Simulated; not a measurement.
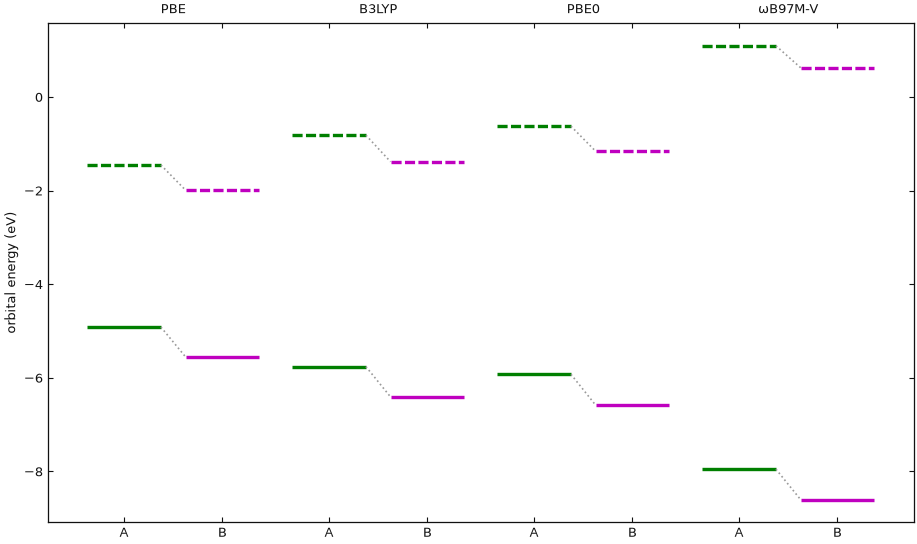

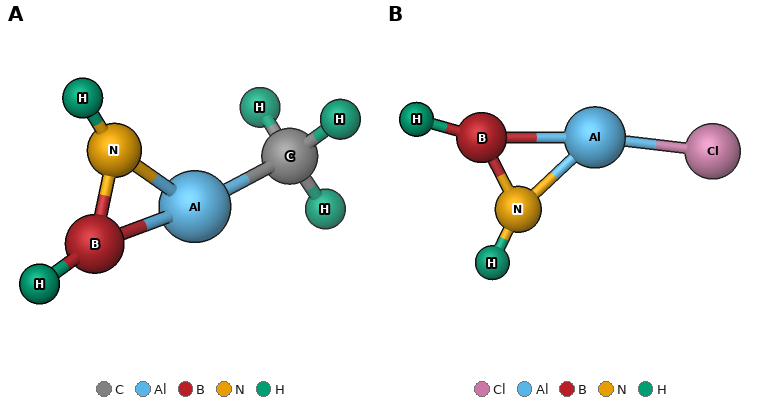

One change: A, CH₅AlBN (SMILES [CH3][Al]1[BH][NH]1), becomes B, AlBNH₂Cl (SMILES [Cl][Al]1[BH][NH]1). CH₃ on Al is replaced by Cl. HOMO (solid) and LUMO (dashed) computed in def2-TZVPP at PBE0-D4/def2-TZVP geometries, both minima by their frequencies, gas phase. Empty levels above zero depend strongly on the basis.

Question: What does the change do to HOMO and LUMO?

Answer: PBE: the HOMO falls by 0.64 eV, the LUMO falls by 0.54 eV, and the separation goes from 3.46 to 3.56 eV. B3LYP: the HOMO falls by 0.65 eV, the LUMO falls by 0.57 eV, and the separation goes from 4.94 to 5.03 eV. PBE0: the HOMO falls by 0.66 eV, the LUMO falls by 0.53 eV, and the separation goes from 5.30 to 5.42 eV. ωB97M-V: the HOMO falls by 0.65 eV, the LUMO falls by 0.47 eV, and the separation goes from 9.05 to 9.23 eV.

Question: Do the functionals agree on the effect?

Answer: They agree on the direction for both levels; the HOMO shift lies between −0.66 and −0.64 eV and the LUMO shift between −0.57 and −0.47 eV, while the separations themselves differ by up to 5.7 eV between functionals.
